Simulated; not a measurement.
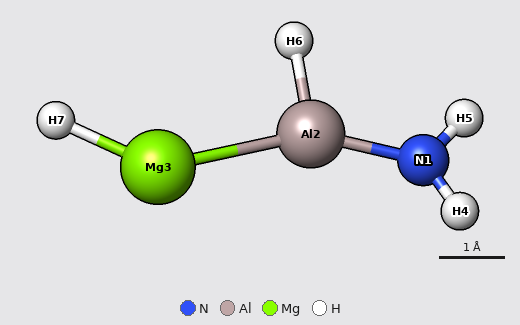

**Figure 1.** The starting structure (ball-and-stick view, seen at a tilt; atoms are numbered from 1 in the order of the input). Sticks mark near contacts. Bond lengths as drawn: Al–H 1.64 Å, Al–Mg 2.52 Å, Al–N 1.79 Å, H–Mg 1.73 Å and H–N 1.02 Å.

# Run report: AlMgNH4, geometry relaxation

- system: AlMgNH4
- method: RKS PBE0-D4/def2-TZVP

It belongs to a series of runs on one base structure; here: end point A relaxed. Figures and captions count atoms from 1; the log counts them from 0 in places.

### The program's output
```
The last accepted step is kept in [file] (removed where the run ends without a failure and the disk answers)
Engine: dft, x86_64-unknown-linux-gnu
Functional definition: PBE0
  parameter a = 0.25
  parameter kappa = 0.804
  parameter beta = 0.06672455060314922
  exchange = (1 - a)*pbe_x(kappa = kappa, mu = beta*pi^2/3) + a*exact_x
  correlation = pbe_c(beta = beta)
898 factors; their error is unknown
mean field evaluation 1: about -13581.0094 eV, gradient 6.3e1 eV
mean field evaluation 2: about -13541.4145 eV, gradient 1.2e2 eV
mean field evaluation 4: about -13589.1631 eV, gradient 3.8e0 eV
mean field evaluation 8: about -13589.2196 eV, gradient 4.6e-2 eV
mean field evaluation 16: about -13589.2550 eV, gradient 1.2e-5 eV
mean field -13589.25504104 eV, -499.3959116303 hartree, gradient 1.2e-5 eV, S^2 0.000000; 0 other end points of the search recorded, 0 dependent functions left out
the calculation of the forces begins
reference -13589.25507994 eV, -499.3959130600 hartree; 18, 18 occupied and 106, 106 virtual orbitals, 898 factors
relax step   1: F+E_penalty+E_count = -13589.33908760 eV  Δ(F+E_penalty+E_count) = +0.000e0 eV  max|allowed force component| = 9.544e-1 eV/Å  Δτ_max = 0.0000 Å  (26 SCF iters, accepted)
these checks for a lower state are left out or cut short: starts, cluster_reference, orbital_swaps, neighbouring_geometries, increment
898 factors; their error is unknown
mean field -13589.41689641 eV, -499.4018597055 hartree, gradient 7.4e-6 eV, S^2 0.000000; 0 other end points of the search recorded, 0 dependent functions left out
the calculation of the forces begins
reference -13589.41693564 eV, -499.4018611470 hartree; 18, 18 occupied and 106, 106 virtual orbitals, 898 factors
relax step   2: F+E_penalty+E_count = -13589.49899993 eV  Δ(F+E_penalty+E_count) = -1.599e-1 eV  max|allowed force component| = 2.678e-1 eV/Å  Δτ_max = 0.1950 Å  (29 SCF iters, accepted)
these checks for a lower state are left out or cut short: starts, cluster_reference, orbital_swaps, neighbouring_geometries, increment
898 factors; their error is unknown
mean field -13589.50503725 eV, -499.4050988216 hartree, gradient 8.4e-6 eV, S^2 0.000000; 0 other end points of the search recorded, 0 dependent functions left out
the calculation of the forces begins
reference -13589.50507677 eV, -499.4051002738 hartree; 18, 18 occupied and 106, 106 virtual orbitals, 898 factors
relax step   3: F+E_penalty+E_count = -13589.58659349 eV  Δ(F+E_penalty+E_count) = -8.759e-2 eV  max|allowed force component| = 2.199e-1 eV/Å  Δτ_max = 0.1999 Å  (29 SCF iters, accepted)
these checks for a lower state are left out or cut short: starts, cluster_reference, orbital_swaps, neighbouring_geometries, increment
898 factors; their error is unknown
mean field evaluation 32: about -13589.4638 eV, gradient 5.5e0 eV
mean field -13589.57752084 eV, -499.4077625444 hartree, gradient 1.1e-5 eV, S^2 0.000000; 0 other end points of the search recorded, 0 dependent functions left out
the calculation of the forces begins
reference -13589.57756047 eV, -499.4077640008 hartree; 18, 18 occupied and 106, 106 virtual orbitals, 898 factors
relax step   4: F+E_penalty+E_count = -13589.65844499 eV  Δ(F+E_penalty+E_count) = -7.185e-2 eV  max|allowed force component| = 1.870e-1 eV/Å  Δτ_max = 0.1933 Å  (28 SCF iters, accepted)
these checks for a lower state are left out or cut short: starts, cluster_reference, orbital_swaps, neighbouring_geometries, increment
898 factors; their error is unknown
mean field -13589.63161585 eV, -499.4097504994 hartree, gradient 9.7e-6 eV, S^2 0.000000; 0 other end points of the search recorded, 0 dependent functions left out
the calculation of the forces begins
reference -13589.63165572 eV, -499.4097519645 hartree; 18, 18 occupied and 106, 106 virtual orbitals, 898 factors
relax step   5: F+E_penalty+E_count = -13589.71257611 eV  Δ(F+E_penalty+E_count) = -5.413e-2 eV  max|allowed force component| = 3.091e-1 eV/Å  Δτ_max = 0.1950 Å  (27 SCF iters, accepted)
these checks for a lower state are left out or cut short: starts, cluster_reference, orbital_swaps, neighbouring_geometries, increment
898 factors; their error is unknown
mean field -13589.67857395 eV, -499.4114761776 hartree, gradient 1.3e-5 eV, S^2 0.000000; 0 other end points of the search recorded, 0 dependent functions left out
the calculation of the forces begins
reference -13589.67861422 eV, -499.4114776575 hartree; 18, 18 occupied and 106, 106 virtual orbitals, 898 factors
relax step   6: F+E_penalty+E_count = -13589.75990294 eV  Δ(F+E_penalty+E_count) = -4.733e-2 eV  max|allowed force component| = 6.403e-2 eV/Å  Δτ_max = 0.2000 Å  (27 SCF iters, accepted)
these checks for a lower state are left out or cut short: starts, cluster_reference, orbital_swaps, neighbouring_geometries, increment
898 factors; their error is unknown
mean field -13589.66845003 eV, -499.4111041305 hartree, gradient 1.9e-5 eV, S^2 0.000000; 0 other end points of the search recorded, 0 dependent functions left out
the calculation of the forces begins
reference -13589.66849034 eV, -499.4111056119 hartree; 18, 18 occupied and 106, 106 virtual orbitals, 898 factors
relax step   7: F+E_penalty+E_count = -13589.74997365 eV  Δ(F+E_penalty+E_count) = +9.929e-3 eV  max|allowed force component| = 2.520e-1 eV/Å  Δτ_max = 0.2000 Å  (26 SCF iters, rejected (line search))
these checks for a lower state are left out or cut short: starts, cluster_reference, orbital_swaps, neighbouring_geometries, increment
898 factors; their error is unknown
mean field evaluation 64: about -13589.6905 eV, gradient 2.4e-3 eV
mean field -13589.69052834 eV, -499.4119154935 hartree, gradient 1.1e-5 eV, S^2 0.000000; 0 other end points of the search recorded, 0 dependent functions left out
the calculation of the forces begins
reference -13589.69056868 eV, -499.4119169757 hartree; 18, 18 occupied and 106, 106 virtual orbitals, 898 factors
relax step   8: F+E_penalty+E_count = -13589.77215321 eV  Δ(F+E_penalty+E_count) = -1.225e-2 eV  max|allowed force component| = 2.957e-2 eV/Å  Δτ_max = 0.1000 Å  (28 SCF iters, accepted)
these checks for a lower state are left out or cut short: starts, cluster_reference, orbital_swaps, neighbouring_geometries, increment
898 factors; their error is unknown
mean field -13589.69601520 eV, -499.4121171319 hartree, gradient 1.1e-5 eV, S^2 0.000000; 0 other end points of the search recorded, 0 dependent functions left out
the calculation of the forces begins
reference -13589.69605549 eV, -499.4121186126 hartree; 18, 18 occupied and 106, 106 virtual orbitals, 898 factors
relax step   9: F+E_penalty+E_count = -13589.77780792 eV  Δ(F+E_penalty+E_count) = -5.655e-3 eV  max|allowed force component| = 4.684e-2 eV/Å  Δτ_max = 0.1000 Å  (28 SCF iters, accepted)
these checks for a lower state are left out or cut short: starts, cluster_reference, orbital_swaps, neighbouring_geometries, increment
898 factors; their error is unknown
mean field -13589.69668883 eV, -499.4121418873 hartree, gradient 9.8e-6 eV, S^2 0.000000; 0 other end points of the search recorded, 0 dependent functions left out
the calculation of the forces begins
reference -13589.69672904 eV, -499.4121433649 hartree; 18, 18 occupied and 106, 106 virtual orbitals, 898 factors
relax step  10: F+E_penalty+E_count = -13589.77889801 eV  Δ(F+E_penalty+E_count) = -1.090e-3 eV  max|allowed force component| = 5.233e-2 eV/Å  Δτ_max = 0.0809 Å  (27 SCF iters, accepted)
these checks for a lower state are left out or cut short: starts, cluster_reference, orbital_swaps, neighbouring_geometries, increment
898 factors; their error is unknown
mean field -13589.69751016 eV, -499.4121720705 hartree, gradient 8.4e-6 eV, S^2 0.000000; 0 other end points of the search recorded, 0 dependent functions left out
the calculation of the forces begins
reference -13589.69755038 eV, -499.4121735485 hartree; 18, 18 occupied and 106, 106 virtual orbitals, 898 factors
relax step  11: F+E_penalty+E_count = -13589.77967225 eV  Δ(F+E_penalty+E_count) = -7.742e-4 eV  max|allowed force component| = 8.751e-3 eV/Å  Δτ_max = 0.0113 Å  (29 SCF iters, accepted)
898 factors; their error is unknown
mean field evaluation 96: about -13589.6617 eV, gradient 2.1e-1 eV
```

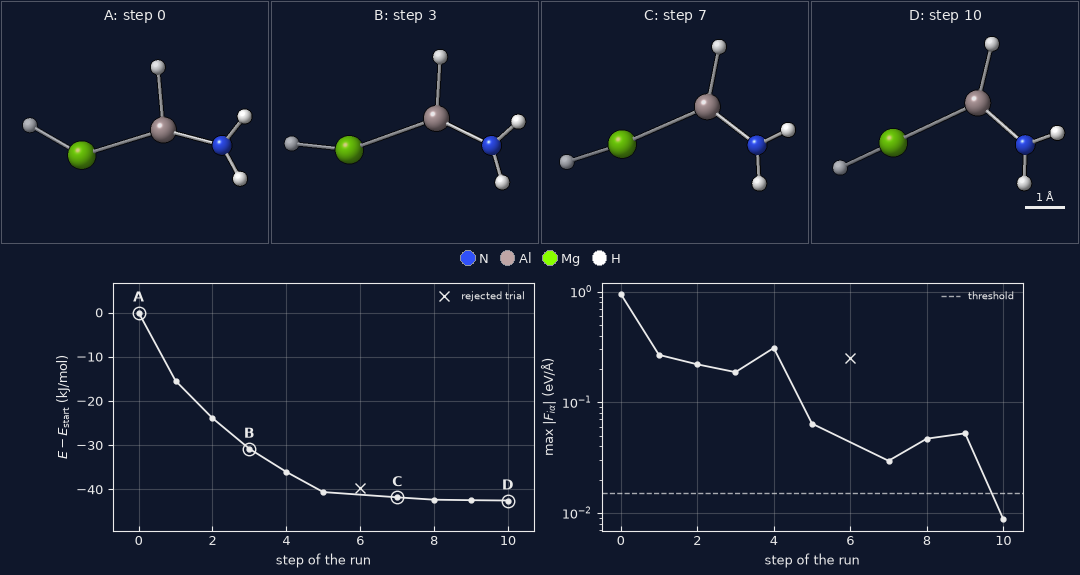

**Figure 2.** Frames of the relaxation (ball-and-stick view, seen at a tilt) above the curves, on which the letters mark them (the first geometry is step 0 here and step 1 in the log).

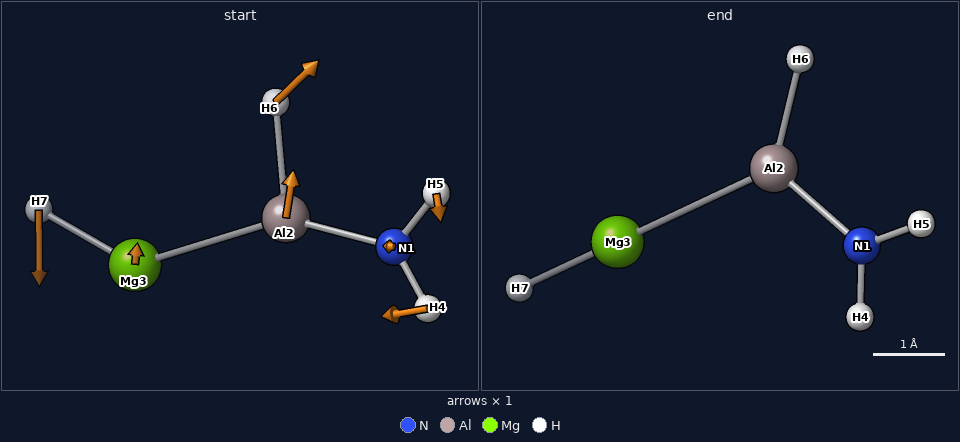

**Figure 3.** Before (left) and after (right) the relaxation, at one scale (ball-and-stick view, seen at a tilt). The orange arrows give the displacements, at true length. The energy falls by 42.5 kJ/mol in 10 geometry steps. The largest force component goes from 0.95 to 0.0088 eV/Å. The line search rejected the trial step at point 6 (counted from 0) and went back. The atom that moves furthest after the best rigid fit is H7 (1.11 Å). Largest moves by element: H 1.11 Å, Al 0.72 Å, Mg 0.33 Å, N 0.20 Å. Among the contacts that change: Al2–Mg3 2.525 → 2.731 Å, Al2–H6 1.643 → 1.602 Å, Mg3–H7 1.734 → 1.717 Å, N1–H4 1.016 → 1.007 Å. Among the angles that change: Al2–Mg3–H7 138.3° → 180.0°, N1–Al2–Mg3 151.9° → 120.0°, Mg3–Al2–H6 99.5° → 128.1°. (Atoms are counted from 1 in the order of the input.)

```
mean field -13589.69751016 eV, -499.4121720705 hartree, gradient 3.3e-5 eV, S^2 0.000000; 1 other end points of the search recorded, 0 dependent functions left out
the calculation of the forces begins
reference -13589.69755038 eV, -499.4121735485 hartree; 18, 18 occupied and 106, 106 virtual orbitals, 898 factors
Total energy: -13589.77971246 eV, -499.4151929495 hartree
Atom 0 at    -1.251661     0.548108    -0.831795 Å, force     0.008750    -0.001509     0.005203 eV/Å
Atom 1 at    -0.097233     0.528666     0.523817 Å, force    -0.003401     0.001292    -0.003135 eV/Å
Atom 2 at     1.878391    -1.354585     0.609030 Å, force     0.001283    -0.000973     0.002997 eV/Å
Atom 3 at    -1.253573    -0.095643    -1.606111 Å, force    -0.001605    -0.000659    -0.005230 eV/Å
Atom 4 at    -2.002339     1.213582    -0.934841 Å, force    -0.003979     0.002067     0.003634 eV/Å
Atom 5 at    -0.394432     1.698574     1.577526 Å, force    -0.000381    -0.000480    -0.002588 eV/Å
Atom 6 at     3.120848    -2.538702     0.662384 Å, force    -0.000668     0.000262    -0.000880 eV/Å
Dipole moment:    -0.166808    -0.000095    -0.200257 e Å
```

### Trajectory as extended XYZ (Å, eV, eV/Å), 11 frames, from step=1 to step=11
```
7
Properties=species:S:1:pos:R:3:forces:R:3 step=1 energy=-13589.33909
N    -1.4133    0.6471   -0.9100   -0.4343   0.2880  -0.1702
Al   -0.0119    0.0351    0.0132   -0.9544   0.8805  -0.0332
Mg    1.9022   -1.5765    0.3503    0.7800  -0.4731   0.3693
H    -1.8687    0.3630   -1.7728    0.4262  -0.1394   0.3069
H    -1.9265    1.4550   -0.5603    0.2760  -0.2958  -0.0058
H     0.1654    0.9516    1.3653   -0.0789  -0.0911  -0.2366
H     3.1529   -1.8752    1.5143   -0.0147  -0.1691  -0.2304
7
Properties=species:S:1:pos:R:3:forces:R:3 step=2 energy=-13589.49900
N    -1.4426    0.6646   -0.9229   -0.2271   0.1428  -0.0909
Al   -0.0636    0.1198    0.0622   -0.0778   0.0986   0.0276
Mg    1.9684   -1.5920    0.4179    0.0321   0.0416   0.0972
H    -1.8392    0.3328   -1.7923    0.2678  -0.0958   0.1968
H    -1.9875    1.4591   -0.6082    0.1137  -0.1230  -0.0142
H     0.1012    1.0426    1.3817   -0.1481   0.0859  -0.0762
H     3.2633   -2.0270    1.4617    0.0395  -0.1501  -0.1401
7
Properties=species:S:1:pos:R:3:forces:R:3 step=3 energy=-13589.58659
N    -1.4281    0.6504   -0.9208   -0.0786   0.0727  -0.0039
Al   -0.0713    0.1842    0.1305   -0.0941   0.1557   0.0767
Mg    1.9532   -1.5285    0.4818    0.2199  -0.1267   0.1139
H    -1.7683    0.2696   -1.7899    0.1519  -0.0823   0.0834
H    -2.0058    1.4357   -0.6526    0.0333  -0.0562  -0.0332
H     0.0058    1.1657    1.4111   -0.1257   0.0746  -0.0590
H     3.3146   -2.1770    1.3399   -0.1069  -0.0380  -0.1778
7
Properties=species:S:1:pos:R:3:forces:R:3 step=4 energy=-13589.65844
N    -1.4037    0.6368   -0.9082   -0.0407   0.0000  -0.0495
Al   -0.0756    0.2620    0.2195   -0.0470   0.0645   0.0328
Mg    1.9642   -1.5317    0.4925    0.0363   0.0471   0.1019
H    -1.6833    0.1948   -1.7728    0.1229   0.0369   0.1870
H    -2.0175    1.4146   -0.7004    0.0508  -0.1253  -0.0891
H    -0.1184    1.3106    1.4417   -0.0418   0.0200  -0.0319
H     3.3344   -2.2872    1.2279   -0.0806  -0.0433  -0.1511
7
Properties=species:S:1:pos:R:3:forces:R:3 step=5 energy=-13589.71258
N    -1.3721    0.6133   -0.9012    0.1958   0.0529   0.3091
Al   -0.0838    0.3303    0.3008   -0.1062   0.0852  -0.0430
Mg    1.9423   -1.4544    0.5614    0.1910  -0.1505   0.0549
H    -1.5865    0.1228   -1.7482    0.0139  -0.1347  -0.1441
H    -2.0235    1.3692   -0.7586   -0.0642   0.0179  -0.0617
H    -0.1909    1.4167    1.4771   -0.0606   0.0545   0.0015
H     3.3146   -2.3980    1.0686   -0.1697   0.0746  -0.1167
7
Properties=species:S:1:pos:R:3:forces:R:3 step=6 energy=-13589.75990
N    -1.3205    0.5875   -0.8706    0.0380  -0.0167   0.0243
Al   -0.0837    0.4236    0.4017   -0.0640   0.0460   0.0104
Mg    1.9195   -1.4183    0.5770    0.0468  -0.0284   0.0181
H    -1.4482    0.0199   -1.6925    0.0564  -0.0192   0.0283
H    -2.0227    1.3109   -0.8420   -0.0171   0.0025  -0.0084
H    -0.2893    1.5476    1.5303   -0.0110   0.0075  -0.0239
H     3.2448   -2.4713    0.8961   -0.0491   0.0084  -0.0488
7
Properties=species:S:1:pos:R:3:forces:R:3 step=7 energy=-13589.74997 accepted=F
N    -1.2809    0.5691   -0.8293    0.0217  -0.0851   0.0351
Al   -0.1395    0.4487    0.5373    0.0697   0.2520  -0.1866
Mg    1.9066   -1.3992    0.6136   -0.1138   0.0319   0.0341
H    -1.2572   -0.0127   -1.6499   -0.0934  -0.0722  -0.0217
H    -2.0504    1.2218   -0.8875    0.1427  -0.0266   0.0059
H    -0.3651    1.7137    1.4977   -0.0123  -0.1219   0.1514
H     3.1865   -2.5413    0.7181   -0.0147   0.0220  -0.0182
7
Properties=species:S:1:pos:R:3:forces:R:3 step=8 energy=-13589.77215
N    -1.2954    0.5728   -0.8565    0.0146  -0.0044   0.0112
Al   -0.0895    0.4641    0.4489   -0.0218   0.0216   0.0142
Mg    1.9024   -1.3956    0.5874    0.0253  -0.0121   0.0130
H    -1.3735   -0.0244   -1.6636    0.0272  -0.0046   0.0204
H    -2.0188    1.2754   -0.8759   -0.0101  -0.0053  -0.0144
H    -0.3274    1.6066    1.5498   -0.0102   0.0050  -0.0148
H     3.2022   -2.4989    0.8100   -0.0250  -0.0002  -0.0296
7
Properties=species:S:1:pos:R:3:forces:R:3 step=9 energy=-13589.77781
N    -1.2738    0.5620   -0.8384    0.0069  -0.0112  -0.0067
Al   -0.0957    0.4979    0.4963   -0.0208   0.0286  -0.0286
Mg    1.8953   -1.3780    0.6038   -0.0115   0.0097   0.0051
H    -1.2967   -0.0575   -1.6320   -0.0119  -0.0049   0.0001
H    -2.0197    1.2390   -0.9066    0.0468  -0.0315   0.0077
H    -0.3733    1.6683    1.5533    0.0084   0.0004   0.0347
H     3.1638   -2.5317    0.7236   -0.0180   0.0088  -0.0121
7
Properties=species:S:1:pos:R:3:forces:R:3 step=10 energy=-13589.77890
N    -1.2430    0.5516   -0.8377   -0.0407  -0.0086   0.0049
Al   -0.1037    0.5313    0.5327    0.0236  -0.0191  -0.0523
Mg    1.8753   -1.3513    0.6023   -0.0046  -0.0017   0.0184
H    -1.2508   -0.1054   -1.6028    0.0098   0.0516   0.0501
H    -2.0025    1.2088   -0.9397    0.0333  -0.0247  -0.0041
H    -0.3911    1.7032    1.5864   -0.0204  -0.0005  -0.0107
H     3.1157   -2.5381    0.6588   -0.0011   0.0029  -0.0063
7
Properties=species:S:1:pos:R:3:forces:R:3 step=11 energy=-13589.77967
N    -1.2517    0.5481   -0.8318    0.0088  -0.0015   0.0052
Al   -0.0972    0.5287    0.5238   -0.0034   0.0013  -0.0031
Mg    1.8784   -1.3546    0.6090    0.0013  -0.0010   0.0030
H    -1.2536   -0.0956   -1.6061   -0.0016  -0.0007  -0.0052
H    -2.0023    1.2136   -0.9348   -0.0040   0.0021   0.0036
H    -0.3944    1.6986    1.5775   -0.0004  -0.0005  -0.0026
H     3.1208   -2.5387    0.6624   -0.0007   0.0003  -0.0009
```

The run was set up as follows.

### The input
```yaml
crystal:
  periodic: [false, false, false]
  atoms:
    - { symbol: "N", position_ang: [-1.41333, 0.64708, -0.91002] }
    - { symbol: Al, position_ang: [-0.01194, 0.03507, 0.0132] }
    - { symbol: Mg, position_ang: [1.90216, -1.57655, 0.35026] }
    - { symbol: H, position_ang: [-1.86869, 0.363, -1.77276] }
    - { symbol: H, position_ang: [-1.92651, 1.45497, -0.56025] }
    - { symbol: H, position_ang: [0.16544, 0.9516, 1.3653] }
    - { symbol: H, position_ang: [3.15287, -1.87517, 1.51428] }
basis:
  gaussian: { orbitals: def2-TZVP }
hamiltonian:
  xc: pbe0
  dispersion: d4
relax:
  f_tol: 0.015
  max_steps: 40
```

Command:
```bash
dft run input.yaml --threads 2 --pin off --max-ram 3072MiB --backend cpu --events-out ev --progress --plain --runs-dir out
```

### Results in brief

| quantity | value |
| --- | --- |
| outcome | converged |
| total energy | −13589.7797 eV |
| mean-field energy | −13589.6976 eV |
| largest force (length of the vector) at the end | 0.010 eV/Å |
| hardware | 2 threads of AMD EPYC (Zen 4), 24 GiB of memory available, shared host |
| wall time | 17 s (CPU time 31 s) |
| peak memory | 0.24 GiB |
